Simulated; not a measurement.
# Single-point calculation of CO2

CO2, computed with RKS PBE0-D4/def2-TZVPD.

Figures and captions count atoms from 1; the log counts them from 0 in places.

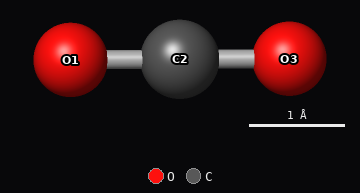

Fig. 1: The input geometry (ball-and-stick view, seen on its broad side; atoms are numbered from 1 in the order of the input).

## The input
```yaml
crystal:
  periodic: [false, false, false]
  atoms:
    - { symbol: O, position_ang: [0.032198, 0.01445, 2.761869] }
    - { symbol: C, position_ang: [0.019259, 0.006858, 1.607745] }
    - { symbol: O, position_ang: [0.006224, -0.000863, 0.449562] }
basis:
  gaussian: { orbitals: def2-TZVPD }
hamiltonian:
  xc: pbe0
  dispersion: d4
output:
  forces: true
```

Hardware: 1 thread of AMD EPYC (Zen 3), 189 GiB of memory available, shared host.

Command:
```bash
dft run input.yaml --threads 1 --pin off --max-ram 2560MiB --backend cpu --events-out ev --progress --plain --runs-dir out
```

## What the program printed
```
Engine: dft, x86_64-unknown-linux-gnu
Functional definition: PBE0
  parameter a = 0.25
  parameter kappa = 0.804
  parameter beta = 0.06672455060314922
  exchange = (1 - a)*pbe_x(kappa = kappa, mu = beta*pi^2/3) + a*exact_x
  correlation = pbe_c(beta = beta)
542 factors; their error is unknown
mean field evaluation 1: about -5125.0702 eV, gradient 4.8e1 eV
mean field evaluation 2: about -5120.8284 eV, gradient 7.1e1 eV
mean field evaluation 4: about -5128.4302 eV, gradient 8.1e-1 eV
mean field evaluation 8: about -5128.4325 eV, gradient 7.5e-3 eV
mean field evaluation 16: about -5128.4559 eV, gradient 1.2e-5 eV
mean field -5128.45587126 eV, -188.4672770765 hartree, gradient 1.2e-5 eV, S^2 0.000000; 0 other end points of the search recorded, 0 dependent functions left out
the calculation of the forces begins
reference -5128.45590559 eV, -188.4672783382 hartree; 11, 11 occupied and 106, 106 virtual orbitals, 542 factors
Total energy: -5128.47765817 eV, -188.4680777309 hartree
Atom 0 at     0.032198     0.014450     2.761869 Å, force     0.003212     0.002161     0.269409 eV/Å
Atom 1 at     0.019259     0.006858     1.607745 Å, force    -0.004794    -0.003373    -0.392905 eV/Å
Atom 2 at     0.006224    -0.000863     0.449562 Å, force     0.001581     0.001211     0.123496 eV/Å
Dipole moment:     0.000070     0.000060     0.005029 e Å
```

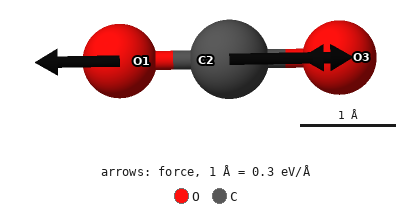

Fig. 2: Forces on the atoms as black arrows (ball-and-stick view, seen at a tilt; atoms are numbered from 1 in the order of the input). The largest act on C2 (0.39 eV/Å); O1 (0.27 eV/Å); O3 (0.12 eV/Å). The geometry is not a stationary point of this energy.

## Summary

- outcome: converged
- total energy: −5128.4777 eV
- mean-field energy: −5128.4559 eV
- largest force (length of the vector): 0.393 eV/Å
- wall time: 4.1 s
- peak memory: 0.16 GiB
